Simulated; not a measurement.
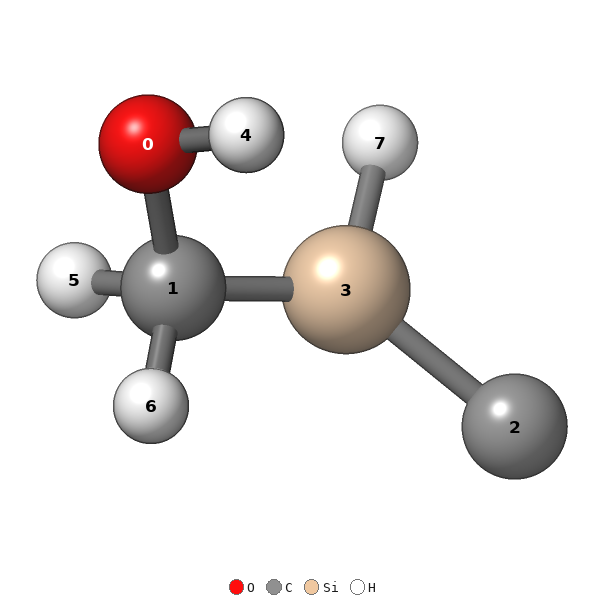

The picture shows the input geometry. Atoms are numbered from 0, in the order of the input.

Input file:

```yaml
crystal:
  periodic: [false, false, false]
  atoms:
    - {symbol: O, position_ang: [-0.405544, 1.196486, -0.906641]}
    - {symbol: C, position_ang: [0.037257, 0.581059, 0.289437]}
    - {symbol: C, position_ang: [1.048648, -2.197748, 0.377625]}
    - {symbol: Si, position_ang: [-0.066662, -0.911681, 0.234529]}
    - {symbol: H, position_ang: [0.017134, 0.733148, -1.635722]}
    - {symbol: H, position_ang: [-0.607569, 0.979349, 1.078490]}
    - {symbol: H, position_ang: [1.064206, 0.890156, 0.526385]}
    - {symbol: H, position_ang: [-1.384186, -1.375151, -0.021842]}
basis:
  gaussian: {orbitals: def2-SVP}
hamiltonian: {xc: pbe, dispersion: d4}
relax: {f_tol: 0.03, max_steps: 250}
```

Command:

```sh
dft run in.yaml --threads 2 --pin off --events-out ev --progress --plain --max-ram 4352MiB
```

What the program printed (its end):

```
mean field -12045.21004070 eV, -442.6533044589 hartree, gradient 1.4e-5 eV, S^2 0.000000; 1 other end points of the search recorded, 0 dependent functions left out
the calculation of the forces begins
reference -12045.21007162 eV, -442.6533055955 hartree; 19, 19 occupied and 61, 61 virtual orbitals, 887 factors
Total energy: -12045.35403232 eV, -442.6585960534 hartree
Atom 0 at     0.800117     1.199816    -1.121071 Å, force     0.020166    -0.007420    -0.000155 eV/Å
Atom 1 at    -0.100657     0.893644    -0.075566 Å, force    -0.014698    -0.013627     0.005422 eV/Å
Atom 2 at    -0.359661    -0.485872     0.241531 Å, force    -0.000146     0.000867    -0.011211 eV/Å
Atom 3 at    -0.948472    -2.073762     0.233908 Å, force     0.009231     0.000390     0.009384 eV/Å
Atom 4 at     1.288426     0.373625    -1.303426 Å, force    -0.012675     0.008536     0.000325 eV/Å
Atom 5 at    -1.063491     1.434381    -0.260543 Å, force    -0.008073     0.000730    -0.004798 eV/Å
Atom 6 at     0.246673     1.334155     0.905635 Å, force     0.011285     0.003910     0.007196 eV/Å
Atom 7 at    -0.159651    -2.780369     1.321793 Å, force    -0.005091     0.006614    -0.006162 eV/Å
Dipole moment:     0.040689    -0.081679     0.143771 e Å
```

Timing: the calculation behind this (8 atoms in its input) needed 37 s of wall time on 2 threads of Arm Neoverse V2. The host was shared, so the time is rough. The program was a development build.
